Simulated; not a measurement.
# GaN₂H₄ radical: two torsions

How does the energy of GaH₄N₂, SMILES [NH2][Ga][NH2], spin multiplicity 2 change over two coordinates at once? A grid of runs gives the map.

Program: an electronic-structure code. Level of theory: UKS PBE0-D4/def2-SVP. These are calculated values, not measurements.

## Step 1: Where the work starts

SMILES `[NH2][Ga][NH2]`, 7 atoms, charge 0, spin multiplicity 2.

Atoms are counted from 1 here; the program's logs count them from 0.

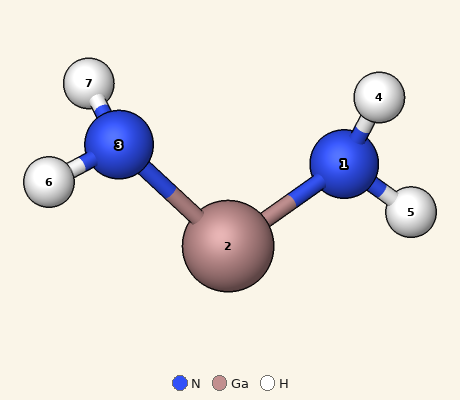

Start geometry, drawn with nitrogen blue, gallium pink, hydrogen white; atoms are numbered from 1 in the order of the file.

Coordinates:

```
N    -1.2937   -0.5187   -0.6846
Ga    0.2531    0.5496   -0.7765
N     1.2514    0.4271    0.8144
H    -1.8420   -0.3797    0.1764
H    -1.9385   -0.4574   -1.4810
H     2.1516    0.9203    0.8271
H     1.4182   -0.5411    1.1242
```

This geometry comes from a loose relaxation at PBE in a small basis, which is not shown.

## Step 2: Geometry optimisation

File input.yaml:

```yaml
crystal:
  periodic: [false, false, false]
  atoms:
    - { symbol: "N", position_ang: [-1.293707, -0.518666, -0.684569] }
    - { symbol: Ga, position_ang: [0.253067, 0.549578, -0.776477] }
    - { symbol: "N", position_ang: [1.251376, 0.427058, 0.814379] }
    - { symbol: H, position_ang: [-1.841992, -0.379742, 0.176387] }
    - { symbol: H, position_ang: [-1.938539, -0.457364, -1.480954] }
    - { symbol: H, position_ang: [2.151603, 0.920272, 0.827071] }
    - { symbol: H, position_ang: [1.418192, -0.541147, 1.124164] }
magnetization:
  spin_polarized: true
  initial_magnetization: 1
basis:
  gaussian: { orbitals: def2-SVP }
hamiltonian:
  xc: pbe0
  dispersion: d4
output:
  forces: true
relax:
  f_tol: 0.003
  max_steps: 120
```

Run with:

```
> dft run input.yaml --threads 1 --pin off --max-ram 2560MiB --backend cpu --events-out ev --progress --plain --runs-dir out
```

The log of the run:

```text
Warning: RAYON_NUM_THREADS=1 ignored (pool sized by the plan → 1); use --threads N
The last accepted step is kept in <dir> (removed where the run ends without a failure and the disk answers)
Engine: dft, aarch64-unknown-linux-gnu
Functional definition: PBE0
  parameter a = 0.25
  parameter kappa = 0.804
  parameter beta = 0.06672455060314922
  exchange = (1 - a)*pbe_x(kappa = kappa, mu = beta*pi^2/3) + a*exact_x
  correlation = pbe_c(beta = beta)
873 factors; integrals over basis functions are off by at most 4.4e-4 eV
mean field evaluation 1: about -55391.8342 eV, gradient 5.3e1 eV
mean field evaluation 2: about -55354.1986 eV, gradient 9.5e1 eV
mean field evaluation 4: about -55403.6072 eV, gradient 3.0e0 eV
mean field evaluation 8: about -55403.6559 eV, gradient 4.3e-2 eV
mean field evaluation 16: about -55403.6559 eV, gradient 8.5e-5 eV
mean field -55403.65590557 eV, -2036.0468005827 hartree, gradient 8.5e-5 eV, S^2 0.753930; 0 other end points of the search recorded, 0 dependent functions left out
the calculation of the forces begins
reference -55403.65593306 eV, -2036.0468015933 hartree; 25, 24 occupied and 55, 56 virtual orbitals, 873 factors
relax step   1: F+E_penalty+E_count = -55403.74195654 eV  Δ(F+E_penalty+E_count) = +0.000e0 eV  max|allowed force component| = 4.473e-1 eV/Å  Δτ_max = 0.0000 Å  (29 SCF iters, accepted)
these checks for a lower state are left out or cut short: starts, cluster_reference, orbital_swaps, neighbouring_geometries, increment
873 factors; integrals over basis functions are off by at most 4.2e-4 eV
mean field -55403.67614763 eV, -2036.0475444650 hartree, gradient 9.1e-6 eV, S^2 0.753341; 0 other end points of the search recorded, 0 dependent functions left out
the calculation of the forces begins
reference -55403.67617506 eV, -2036.0475454730 hartree; 25, 24 occupied and 55, 56 virtual orbitals, 873 factors
relax step   2: F+E_penalty+E_count = -55403.76237006 eV  Δ(F+E_penalty+E_count) = -2.041e-2 eV  max|allowed force component| = 2.960e-1 eV/Å  Δτ_max = 0.0925 Å  (33 SCF iters, accepted)
these checks for a lower state are left out or cut short: starts, cluster_reference, orbital_swaps, neighbouring_geometries, increment
873 factors; integrals over basis functions are off by at most 3.6e-4 eV
mean field -55403.68931024 eV, -2036.0480281818 hartree, gradient 9.0e-6 eV, S^2 0.752824; 0 other end points of the search recorded, 0 dependent functions left out
the calculation of the forces begins
reference -55403.68933783 eV, -2036.0480291957 hartree; 25, 24 occupied and 55, 56 virtual orbitals, 873 factors
relax step   3: F+E_penalty+E_count = -55403.77569130 eV  Δ(F+E_penalty+E_count) = -1.332e-2 eV  max|allowed force component| = 9.500e-2 eV/Å  Δτ_max = 0.0790 Å  (33 SCF iters, accepted)
these checks for a lower state are left out or cut short: starts, cluster_reference, orbital_swaps, neighbouring_geometries, increment
873 factors; integrals over basis functions are off by at most 3.6e-4 eV
mean field evaluation 32: about -55403.6572 eV, gradient 2.1e0 eV
mean field -55403.69340266 eV, -2036.0481785755 hartree, gradient 6.1e-5 eV, S^2 0.752799; 0 other end points of the search recorded, 0 dependent functions left out
the calculation of the forces begins
reference -55403.69343017 eV, -2036.0481795866 hartree; 25, 24 occupied and 55, 56 virtual orbitals, 873 factors
relax step   4: F+E_penalty+E_count = -55403.77977602 eV  Δ(F+E_penalty+E_count) = -4.085e-3 eV  max|allowed force component| = 6.727e-2 eV/Å  Δτ_max = 0.0409 Å  (28 SCF iters, accepted)
these checks for a lower state are left out or cut short: starts, cluster_reference, orbital_swaps, neighbouring_geometries, increment
873 factors; integrals over basis functions are off by at most 3.6e-4 eV
mean field -55403.69370349 eV, -2036.0481896310 hartree, gradient 9.3e-6 eV, S^2 0.752793; 0 other end points of the search recorded, 0 dependent functions left out
the calculation of the forces begins
reference -55403.69373101 eV, -2036.0481906423 hartree; 25, 24 occupied and 55, 56 virtual orbitals, 873 factors
relax step   5: F+E_penalty+E_count = -55403.78008790 eV  Δ(F+E_penalty+E_count) = -3.119e-4 eV  max|allowed force component| = 5.702e-3 eV/Å  Δτ_max = 0.0069 Å  (28 SCF iters, accepted)
these checks for a lower state are left out or cut short: starts, cluster_reference, orbital_swaps, neighbouring_geometries, increment
873 factors; integrals over basis functions are off by at most 3.6e-4 eV
mean field -55403.69370696 eV, -2036.0481897584 hartree, gradient 2.0e-5 eV, S^2 0.752799; 0 other end points of the search recorded, 0 dependent functions left out
the calculation of the forces begins
reference -55403.69373448 eV, -2036.0481907696 hartree; 25, 24 occupied and 55, 56 virtual orbitals, 873 factors
relax step   6: F+E_penalty+E_count = -55403.78009899 eV  Δ(F+E_penalty+E_count) = -1.110e-5 eV  max|allowed force component| = 7.364e-3 eV/Å  Δτ_max = 0.0028 Å  (26 SCF iters, accepted)
these checks for a lower state are left out or cut short: starts, cluster_reference, orbital_swaps, neighbouring_geometries, increment
873 factors; integrals over basis functions are off by at most 3.6e-4 eV
mean field -55403.69369243 eV, -2036.0481892243 hartree, gradient 2.1e-5 eV, S^2 0.752799; 0 other end points of the search recorded, 0 dependent functions left out
the calculation of the forces begins
reference -55403.69371994 eV, -2036.0481902354 hartree; 25, 24 occupied and 55, 56 virtual orbitals, 873 factors
relax step   7: F+E_penalty+E_count = -55403.78010325 eV  Δ(F+E_penalty+E_count) = -4.251e-6 eV  max|allowed force component| = 1.205e-3 eV/Å  Δτ_max = 0.0013 Å  (23 SCF iters, accepted)
873 factors; integrals over basis functions are off by at most 3.6e-4 eV
mean field evaluation 64: about -55403.6937 eV, gradient 5.9e-3 eV
mean field -55403.69369243 eV, -2036.0481892243 hartree, gradient 2.1e-5 eV, S^2 0.752799; 1 other end points of the search recorded, 0 dependent functions left out
the calculation of the forces begins
reference -55403.69371994 eV, -2036.0481902354 hartree; 25, 24 occupied and 55, 56 virtual orbitals, 873 factors
Total energy: -55403.78013076 eV, -2036.0513657744 hartree
Atom 0 at    -1.298151    -0.467298    -0.717361 Å, force    -0.000773    -0.000949    -0.000216 eV/Å
Atom 1 at     0.247946     0.538746    -0.760970 Å, force     0.000393     0.000855    -0.001205 eV/Å
Atom 2 at     1.283373     0.435189     0.762714 Å, force     0.000489     0.000323     0.001094 eV/Å
Atom 3 at    -1.792182    -0.546789     0.168693 Å, force     0.000011     0.000146     0.000485 eV/Å
Atom 4 at    -1.970074    -0.375159    -1.472117 Å, force    -0.000645    -0.000123    -0.000413 eV/Å
Atom 5 at     2.198973     0.872519     0.769603 Å, force     0.000690     0.000224     0.000269 eV/Å
Atom 6 at     1.330115    -0.457219     1.249439 Å, force    -0.000165    -0.000478    -0.000014 eV/Å
Dipole moment:    -0.022815    -0.049577     0.070023 e Å
```

It took 34 s on 1 thread of Arm Neoverse V1, shared host; peak memory 0.21 GiB.

The steps of the relaxation:

| step | energy from step 1 (eV) | largest force component (eV/Å) |
| --- | --- | --- |
| 1 | 0.0000 | 0.4473 |
| 2 | -0.0204 | 0.2960 |
| 3 | -0.0337 | 0.0950 |
| 4 | -0.0378 | 0.0673 |
| 5 | -0.0381 | 0.0057 |
| 6 | -0.0381 | 0.0074 |
| 7 | -0.0381 | 0.0012 |

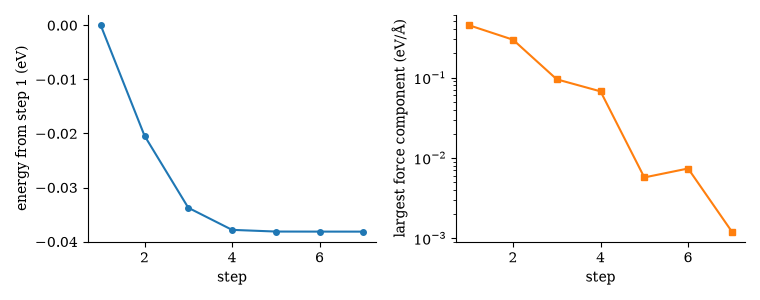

Energy and largest force along the relaxation.

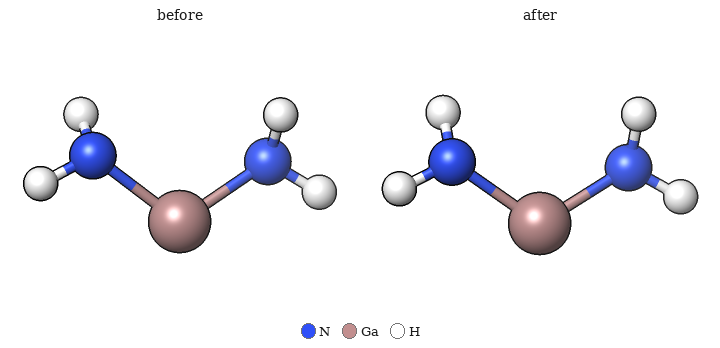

The geometry before (left) and after (right).

Close pairs (by a distance rule), those that changed most:

| bond | before (Å) | after (Å) | change (Å) |
| --- | --- | --- | --- |
| Ga2–N3 | 1.882 | 1.845 | -0.037 |
| N1–Ga2 | 1.882 | 1.845 | -0.037 |
| N3–H7 | 1.030 | 1.018 | -0.013 |
| N1–H4 | 1.030 | 1.018 | -0.013 |
| N3–H6 | 1.027 | 1.015 | -0.012 |
| N1–H5 | 1.027 | 1.015 | -0.012 |

## Step 3: Plan of the scan

- dihedral N1–Ga2–N3–H6: 18 values from −180 to 160 °, periodic
- dihedral H4–N1–Ga2–N3: 18 values from −180 to 160 °, periodic

Nothing else is relaxed (all other coordinates rigid). Energies count from the relaxed molecule at the same level. Points are written as (first, second).

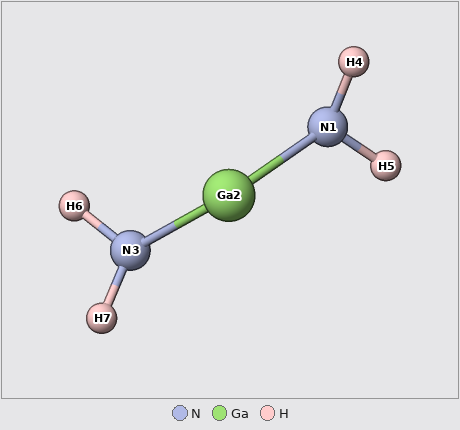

The geometry at (−80°, 140°).

Below, 3 of the grid's runs; all are launched alike.

## Step 4: The run at (−180°, 40°)

File input.yaml:

```yaml
crystal:
  periodic: [false, false, false]
  atoms:
    - { symbol: "N", position_ang: [-1.298151, -0.467298, -0.717361] }
    - { symbol: Ga, position_ang: [0.247946, 0.538746, -0.76097] }
    - { symbol: "N", position_ang: [1.340921, 0.344587, 0.712853] }
    - { symbol: H, position_ang: [-1.792182, -0.546789, 0.168693] }
    - { symbol: H, position_ang: [-1.970074, -0.375159, -1.472117] }
    - { symbol: H, position_ang: [2.209131, 0.867884, 0.757578] }
    - { symbol: H, position_ang: [1.491476, -0.593876, 1.076305] }
magnetization:
  spin_polarized: true
  initial_magnetization: 1
basis:
  gaussian: { orbitals: def2-SVP }
hamiltonian:
  xc: pbe0
  dispersion: d4
output:
  forces: true
```

Run with:

```
> dft run input.yaml --threads 1 --pin off --max-ram 2560MiB --backend cpu --events-out ev --progress --plain --runs-dir out
```

The log of the run:

```text
Warning: RAYON_NUM_THREADS=1 ignored (pool sized by the plan → 1); use --threads N
[... 7 set-up lines as earlier in the session ...]
815 factors; integrals over basis functions are off by at most 1.4e-3 eV
mean field evaluation 1: about -55391.7392 eV, gradient 5.4e1 eV
mean field evaluation 2: about -55357.6828 eV, gradient 9.3e1 eV
mean field evaluation 4: about -55403.5624 eV, gradient 2.9e0 eV
mean field evaluation 8: about -55403.6896 eV, gradient 1.3e-1 eV
mean field evaluation 16: about -55403.6897 eV, gradient 1.0e-4 eV
mean field -55403.68969149 eV, -2036.0480421925 hartree, gradient 1.6e-5 eV, S^2 0.753046; 0 other end points of the search recorded, 0 dependent functions left out
the calculation of the forces begins
reference -55403.68971911 eV, -2036.0480432076 hartree; 25, 24 occupied and 55, 56 virtual orbitals, 815 factors
Total energy: -55403.77601210 eV, -2036.0512144165 hartree
Atom 0 at    -1.298151    -0.467298    -0.717361 Å, force     0.000090    -0.031224    -0.003657 eV/Å
Atom 1 at     0.247946     0.538746    -0.760970 Å, force    -0.011019     0.038209    -0.041179 eV/Å
Atom 2 at     1.340921     0.344587     0.712853 Å, force    -0.005162     0.007313     0.048255 eV/Å
Atom 3 at    -1.792182    -0.546789     0.168693 Å, force     0.011860    -0.013289     0.004383 eV/Å
Atom 4 at    -1.970074    -0.375159    -1.472117 Å, force    -0.005024     0.015717     0.001250 eV/Å
Atom 5 at     2.209131     0.867884     0.757578 Å, force     0.021232    -0.020258    -0.025345 eV/Å
Atom 6 at     1.491476    -0.593876     1.076305 Å, force    -0.011976     0.003533     0.016292 eV/Å
Dipole moment:    -0.012053    -0.041033     0.058845 e Å
```

Wall time 4.4 s (1 thread of Arm Neoverse V1, shared host); peak memory 0.2 GiB.

That is 0.0041 eV from the zero.

(Part 1 of 2 ends here.)
